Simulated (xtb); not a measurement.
# CuAsH3Br (SMILES [AsH3]->[Cu][Br]) at GFN1-xTB

Wanted: an optimisation with harmonic vibrations of CuAsH3Br. 

The results are computed with xtb 6.7.1.

7 further runs of the same task are left out: 7 set aside as unsound or not needed.

## (1) The structure to begin with

CuAsH3Br has 6 atoms, charge 0, and is taken as a singlet. As SMILES, `[AsH3]->[Cu][Br]`. Geometry: a GFN2-xTB relaxation, a rough one for these elements and not checked as a minimum. The run starts from this shape.

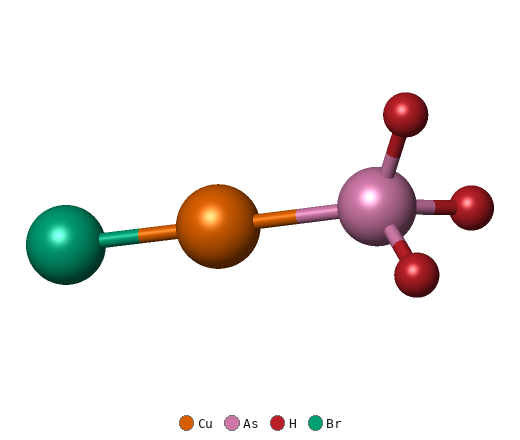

The structure, seen from a chosen angle (copper orange, arsenic pink, hydrogen red, bromine teal).

## (2) An optimisation with harmonic vibrations at GFN1-xTB

start.xyz reads:

```xyz
6
start
Cu     0.008560     0.000880    -1.582550
As     0.009070    -0.020720     0.740630
H      0.783130    -0.980140     1.561580
H     -1.230710    -0.208130     1.532240
H      0.447410     1.149590     1.538340
Br    -0.017460     0.058520    -3.790240
```

On the command line:

```sh
$ xtb start.xyz --ohess vtight --gfn 1 | tee xtb.out
```

What it wrote:

```text
* xtb version 6.7.1
[...]
          :  # basis functions                  36          :
[...]
          :  # electrons                        26          :
[...]
          :  Hamiltonian                  GFN1-xTB          :
[...]
          :  net charge                          0          :
          :  unpaired electrons                  0          :
[...]
   *** convergence criteria satisfied after 13 iterations ***
[...]
   *** GEOMETRY OPTIMIZATION CONVERGED AFTER 7 ITERATIONS ***
[...]
   *** convergence criteria satisfied after 3 iterations ***
[...]
         ::                     SUMMARY                     ::
         :::::::::::::::::::::::::::::::::::::::::::::::::::::
         :: total energy             -12.417179878352 Eh    ::
         :: gradient norm              0.000195673001 Eh/a0 ::
         :: HOMO-LUMO gap              3.708369543538 eV    ::
         ::.................................................::
         :: SCC energy               -12.452822614681 Eh    ::
         :: -> electrostatic           0.015689040789 Eh    ::
         :: repulsion energy           0.037629449492 Eh    ::
         :: dispersion energy         -0.001986713163 Eh    ::
         :: halogen bond corr.         0.000000000000 Eh    ::
         :: add. restraining           0.000000000000 Eh    ::
         :: total charge               0.000000000000 e     ::
         :::::::::::::::::::::::::::::::::::::::::::::::::::::
[...]
        13        2.0000           -0.3909246             -10.6376 (HOMO)
        14                         -0.2546445              -6.9292 (LUMO)
[...]
     #   Z sym  total        # sym  WBO       # sym  WBO       # sym  WBO
 ---------------------------------------------------------------------------
     1  29 Cu   1.988 --     6 Br   1.317     2 As   0.561
     2  33 As   3.417 --     5 H    0.938     4 H    0.938     3 H    0.937
                             1 Cu   0.561
     3   1 H    0.990 --     2 As   0.937
     4   1 H    0.991 --     2 As   0.938
     5   1 H    0.991 --     2 As   0.938
     6  35 Br   1.359 --     1 Cu   1.317
 ---------------------------------------------------------------------------
[...]
 projected vibrational frequencies (cm⁻¹)
eigval :       -0.00    -0.00    -0.00    -0.00     0.00     0.00
eigval :       49.94    50.31   181.60   282.08   282.56   402.27
eigval :      973.80  1040.79  1040.86  2207.48  2245.43  2246.20
 reduced masses (amu)
   1: 74.63   2: 67.99   3: 70.79   4: 76.22   5:  9.63   6: 68.78   7: 63.64   8: 63.17
   9: 74.11  10:  7.19  11:  7.15  12: 68.98  13:  3.18  14:  1.52  15:  1.52  16:  1.66
  17:  2.01  18:  2.00
 IR intensities (km·mol⁻¹)
[...]
         ::                  THERMODYNAMIC                  ::
         :::::::::::::::::::::::::::::::::::::::::::::::::::::
         :: total free energy         -12.423393005571 Eh   ::
         ::.................................................::
         :: total energy              -12.417179878352 Eh   ::
         :: zero point energy           0.025067394025 Eh   ::
         :: G(RRHO) w/o ZPVE           -0.031280521244 Eh   ::
         :: G(RRHO) contrib.           -0.006213127218 Eh   ::
         :::::::::::::::::::::::::::::::::::::::::::::::::::::
[...]
          | TOTAL ENERGY              -12.417179878352 Eh   |
          | TOTAL ENTHALPY            -12.384779326401 Eh   |
          | TOTAL FREE ENERGY         -12.423393005571 Eh   |
          | GRADIENT NORM               0.000195673004 Eh/α |
[...]
```

Standard error:

```text
normal termination of xtb
```

It also wrote xtbopt.xyz:

```text
6
 energy: -12.417179878352 gnorm: 0.000195673001 xtb: 6.7.1
Cu           0.01265155541853       -0.00049202543092       -1.54654110380132
As           0.00704352306374       -0.01676535519670        0.74860967164691
H            0.78150669211278       -0.98103285815397        1.52760318910855
H           -1.23004660895812       -0.20806364635047        1.50309610581797
H            0.44478734168148        1.14755848885713        1.51601315920389
Br          -0.01594250331842        0.05879539627493       -3.74878102197600
```

It took 0.69 s on 1 thread of Intel Xeon Platinum 8175M at 2.50GHz (Skylake/Cascade Lake), shared host.

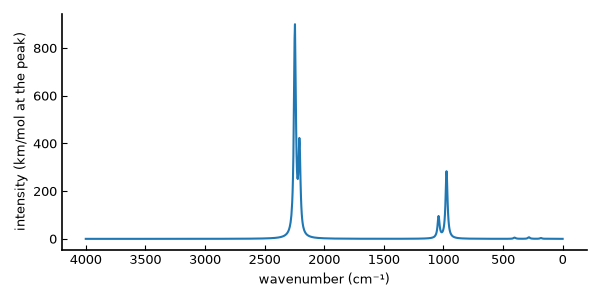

Harmonic infrared spectrum, unscaled, lines broadened by 10 cm⁻¹.

## (3) Summary of results

Level: GFN1-xTB.

| quantity | value |
| --- | --- |
| total energy at the end | -12.41718 Eh |
| dipole moment | 7.22 D |
| HOMO energy | -10.64 eV |
| LUMO energy | -6.93 eV |
| HOMO–LUMO gap | 3.71 eV |
| dispersion energy | -5.22 kJ/mol |
| lowest harmonic wavenumber | 50 cm⁻¹ |
| highest harmonic wavenumber | 2246 cm⁻¹ |
| zero-point energy | 65.8 kJ/mol |

In words: At the final geometry: Bond lengths: Cu1–As2 2.295 Å, Cu1–Br6 2.203 Å, As2–H3 1.462 Å, As2–H4 1.462 Å, As2–H5 1.462 Å. Angles: As2–Cu1–Br6 178.6°, Cu1–As2–H3 122.4°, Cu1–As2–H4 121.3°, Cu1–As2–H5 121.2°, H3–As2–H4 95.0°, H3–As2–H5 95.0°, H4–As2–H5 95.0°. All 12 modes are real, so the shape is a minimum at this level.
